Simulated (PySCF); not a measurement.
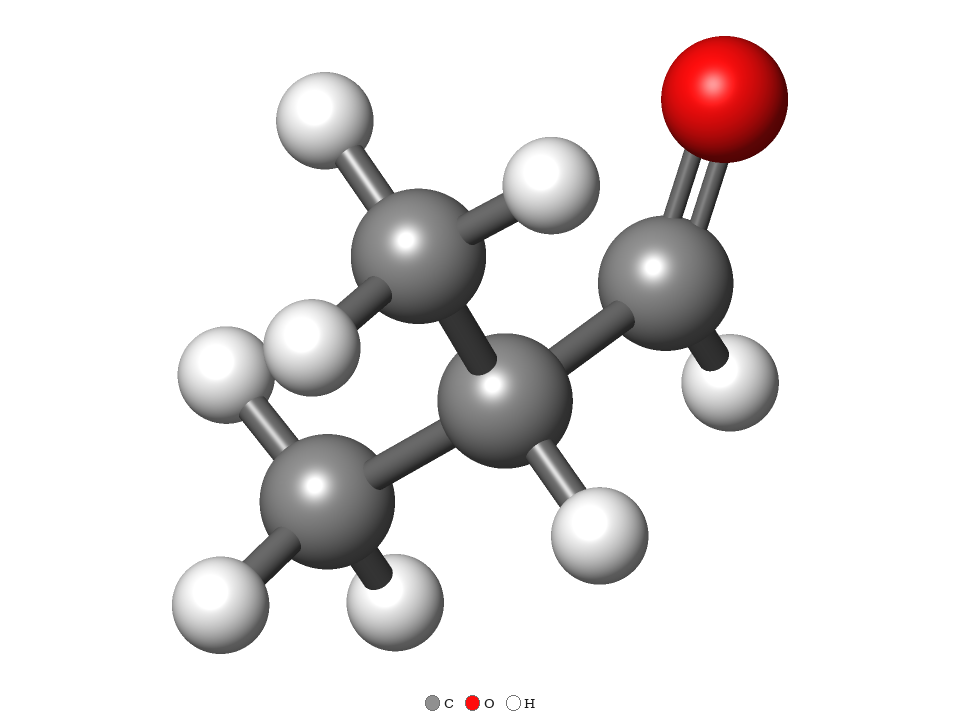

Source: calculation with PySCF.

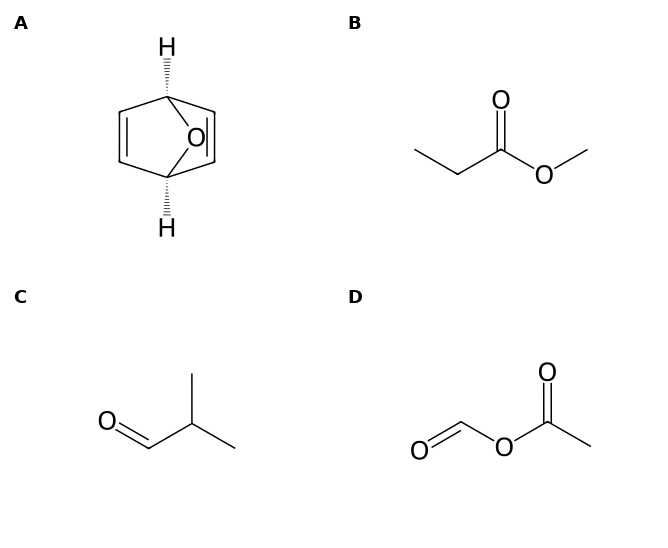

**Which structural formula matches the 3D model?**

C, `CC(C)C=O`.

Time and hardware: 4 timed runs behind this (inputs of 10 to 14 atoms) took 37 to 63 s of wall time each, on one thread of Arm Neoverse N1 or Arm Neoverse V1. The hosts were shared, so the times are rough.
